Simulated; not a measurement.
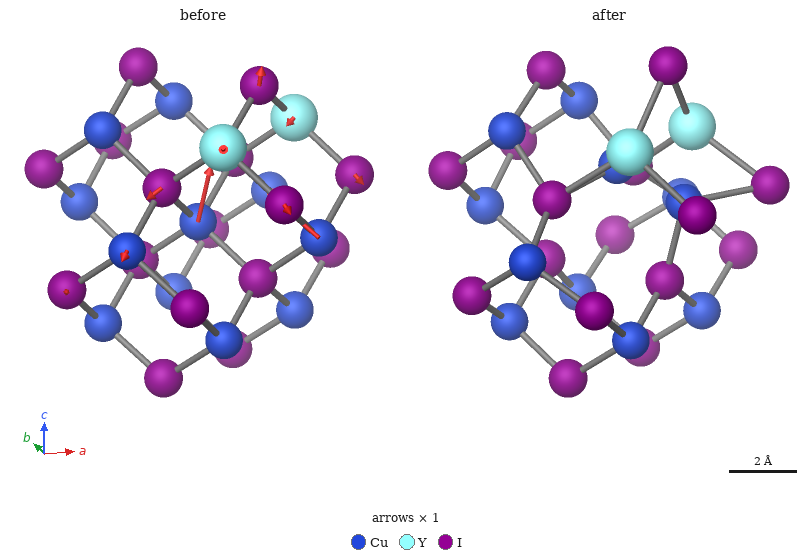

The structure of a defect cell of composition Cu30Y2I32 before (left) and after (right) a relaxation, at one scale. The red arrows give the displacements, at their true length.

The picture is a ball-and-stick view of the atoms within 5.0 Å of the atom that moves most (axes of the cell of the calculation (origin shifted)), seen slightly off an axis.

Method: DFT, PBEsol, PAW, plane waves. (plane-wave cutoff 420 eV; k-point mesh 1 × 1 × 1; mesh shifted by (0.25, 0.25, 0.25); no spin polarisation; atoms relaxed in a fixed cell; force threshold 0.03 eV/Å; at most 80 steps)

### Summarise the run.

Over 21 geometry steps the energy falls by 8.486 eV per cell of the calculation. Largest force component: 5.3 eV/Å at the start, 0.017 eV/Å at the end. The atom that moves furthest is a Cu atom (1.85 Å roughly along [1 0 3]). By element the largest moves are Cu 1.85 Å, I 0.64 Å, Y 0.36 Å. The cell doesn't change. Some distances before and after: Cu–Cu 4.194 → 2.492 Å, Cu–Y 4.243 → 2.592 Å, Cu–Y 4.212 → 2.589 Å, Cu–I 2.527 → 4.067 Å. Bonds break, among them: Cu–I (2.53 → 4.07 Å), Cu–I (2.56 → 3.74 Å). Among the angles between lasting bonds that change: Cu–I–Y 108.3° → 55.1°, Cu–I–Cu 108.6° → 147.1°, Cu–I–Cu 109.9° → 147.8°.

Cost: the PBEsol relaxation behind this (64 atoms in its input) took 27 s on one NVIDIA GB200 GPU, with 8 threads of Arm Neoverse V2. Launch command: `dft run in.yaml --threads 8 --pin off --max-ram 118750MiB --runs-dir r --events-out ev --progress --plain --backend cuda --devices 0, --max-vram 170GiB`. The host was shared, and the program was a development build.
